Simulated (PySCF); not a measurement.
## Electronic structure of C₇H₁₃FSi in real space

Input file:

```
{"job": {"kind": "nmr", "xc": "PBE0", "basis": "pcSseg-1"}, "charge": 0, "multiplicity": 1}
C      0.426279    -1.791541    -0.095060
C      0.056703    -0.335186     0.004594
C     -1.224226     0.043870     0.122931
Si    -1.907524     1.807537     0.149285
C     -2.292794    -1.007997     0.211266
F     -3.470729    -0.480152     0.691176
C      1.155250     0.652284    -0.003220
C      2.326719     0.544680    -0.947528
C      2.532661     0.326632     0.514908
H      1.453059    -1.924905    -0.419861
H      0.312881    -2.277217     0.875621
H     -0.223100    -2.305567    -0.802179
H     -1.022866     2.722688    -0.579654
H     -3.196068     1.818877    -0.538400
H     -2.047892     2.248633     1.537960
H     -2.529369    -1.434204    -0.773249
H     -2.025316    -1.817447     0.900696
H      0.818445     1.658620     0.202123
H      2.695494     1.456485    -1.391541
H      2.375885    -0.304921    -1.611414
H      3.041413     1.090672     1.082949
H      2.734685    -0.672455     0.867747
```

Run with:

```sh
OMP_NUM_THREADS=1 python probes_run.py task.json out
```

Geometry: GFN2-xTB.

The calculation used PySCF, PBE0/pcSseg-1, SCF density, gas phase, non-relativistic.

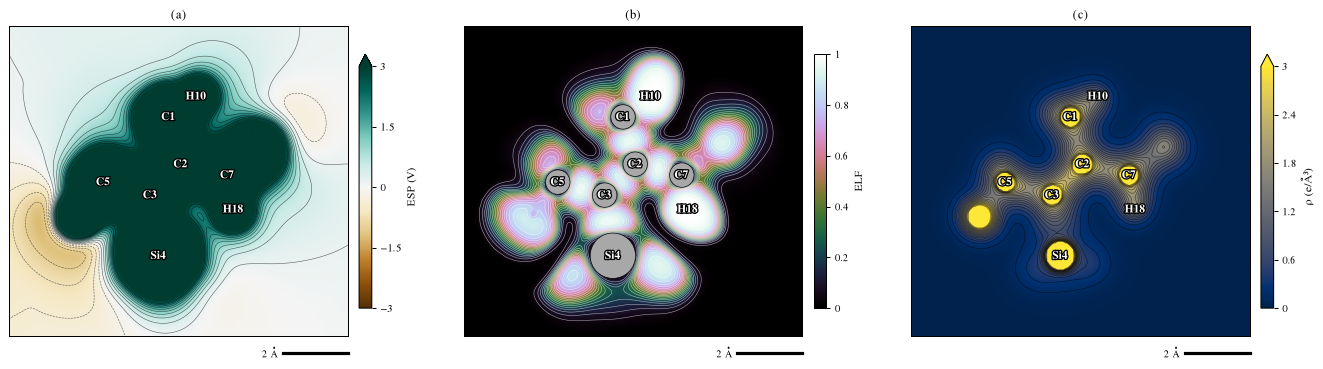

Figure 1. (a) molecular electrostatic potential; (b) electron localisation function; (c) total electron density on the plane of atoms C1, C2 and C3. Grey discs cover the atomic cores in the ELF map.

### Interpret the plot.

Atoms in the plane: C, Si and H.
C–C (1.34 Å): ρ at the midpoint is about 2.2 e/Å³; the ELF peaks at about 0.90 between the atoms (a short, multiple covalent bond).
C–Si (1.89 Å): ρ is about 0.91 e/Å³ halfway; the ELF peaks at about 0.95 between the atoms: a shared electron pair.
C–H (1.09 Å): ρ is about 2 e/Å³ halfway; the ELF climbs to about 1 towards the hydrogen, as it does in any bond to H (an ordinary covalent bond to hydrogen).
C–C (1.48 Å): ρ at the midpoint is about 1.8 e/Å³; the ELF peaks at about 0.95 between the atoms, as expected for a shared electron pair.
The ELF also peaks beside F6, away from the bonds: lone-pair regions.
In this plane, outside the dense part of the molecule, the potential is most negative (−1.3 V) near F6, which lies off the plane.

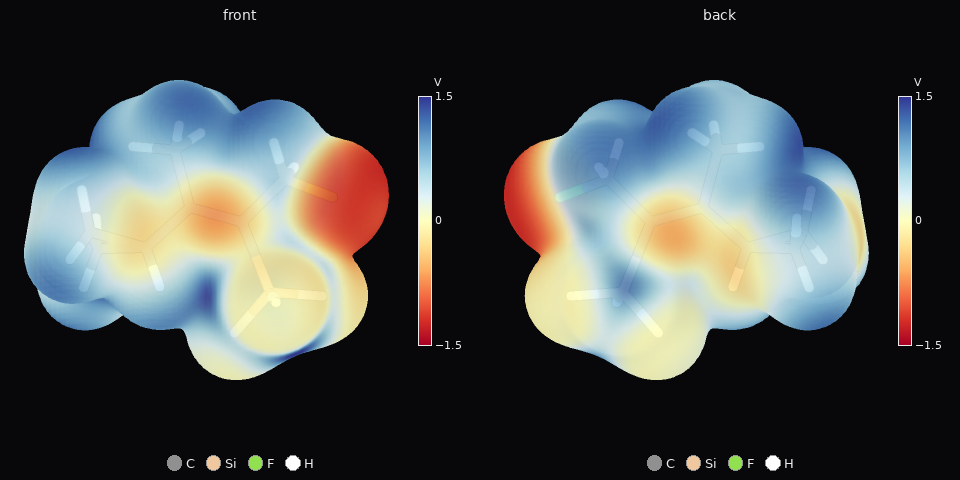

Figure 2. The molecular electrostatic potential painted on the density surface at 0.004 e/bohr³, seen from the front and from behind; red is negative and blue positive.

### Which sites attract a positive test charge, and which a negative one?

A positive charge is drawn to the negative regions and a negative charge to the positive ones. The most negative region (about −1.2 V) lies over F6, the most positive (about +1.4 V) over Si4 and H10.

Timing: the PBE0/pcSseg-1 NMR shielding run behind this (22 atoms in its input) needed 1.8 min (wall time) on one thread of Arm Neoverse N1, with a peak memory of 0.99 GiB. The host was shared, so the time is rough.
